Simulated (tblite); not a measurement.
**Frequency calculation, with input and output: C6H6B**

System: C6H6B, multiplicity 2, SMILES Bc1c[c]ccc1.
Method: GFN2-xTB harmonic vibrations, gas phase (tblite 0.8.0).

It belongs to a series of runs on one base structure; here: X = H replaced by BH2.

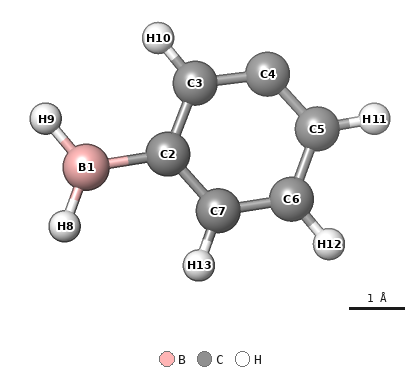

Figure 1. The structure as given in the input (ball-and-stick view, seen on its broad side; atoms are numbered from 1 in the order of the input). Bond lengths as drawn: B–C 1.54 Å, B–H 1.17 Å, C–C 1.36 to 1.42 Å and C–H 1.08 Å.

**Input**
```
{"job": {"kind": "ir", "xc": "GFN2-xTB", "basis": "xTB"}, "charge": 0, "multiplicity": 2}
B      2.252923     0.426566     0.033741
C      0.760159     0.041519     0.039065
C      0.353139    -1.271811     0.375537
C     -0.972414    -1.566391     0.366106
C     -1.968647    -0.685755     0.054052
C     -1.589871     0.614901    -0.280173
C     -0.251821     0.955591    -0.283584
H      2.568037     1.517779    -0.245602
H      3.068950    -0.364741     0.306862
H      1.100831    -2.007170     0.631304
H     -3.010327    -0.970927     0.061922
H     -2.346340     1.344653    -0.533355
H      0.030992     1.966272    -0.543602
```

The first line tells a small driver script what to run in tblite; the rest is the geometry in Å.

Launch command:
```bash
OMP_NUM_THREADS=1 python <driver script> task.json out
```

**Log**
```
mode    cm-1     km/mol
  1     151.3      0.02
  2     172.7      0.01
  3     300.4      0.20
  4     306.2      0.68
  5     410.9      1.49
  6     484.3      0.36
  7     580.2      2.75
  8     622.2      0.84
  9     735.1     43.42
 10     782.6     10.52
 11     818.2    132.02
 12     825.4     12.46
 13     853.2      2.45
 14     882.1      1.39
 15     907.5      0.01
 16     953.6      1.26
 17    1092.9      2.14
 18    1104.3      2.97
 19    1148.6      0.44
 20    1167.9      0.85
 21    1220.6     40.89
 22    1244.4     95.53
 23    1266.2      9.98
 24    1397.1      2.37
 25    1429.8     41.28
 26    1482.2      0.05
 27    1595.4      9.25
 28    2638.3    149.90
 29    2672.2    124.34
 30    3056.3     13.80
 31    3068.7     36.77
 32    3074.7     56.24
 33    3076.4      2.58
```

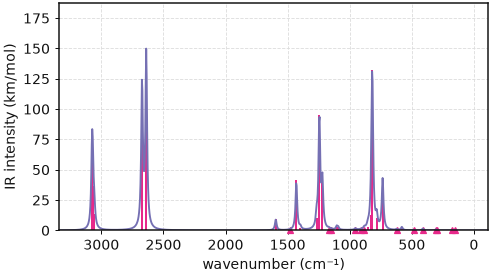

Figure 2. Harmonic infrared spectrum, unscaled: sticks (degenerate modes added up, dark ones marked on the axis) with a Lorentzian envelope of 16 cm⁻¹ full width, scaled to the tallest stick. 33 modes from 151 to 3076 cm⁻¹, none imaginary. The strongest line is at 2638 cm⁻¹ (150 km/mol).

**Results in brief**

| quantity | value |
| --- | --- |
| outcome | converged |
| total energy | −462.8192 eV |
| zero-point energy | 59.3590 kcal/mol |
| hardware | 1 CPU thread, shared host |
| peak memory | 0.18 GiB |

Cost: the GFN2-xTB harmonic vibrations run behind this (13 atoms in its input) took 0.26 s of wall time on one thread of Arm Neoverse V2. The machine was shared with other jobs.
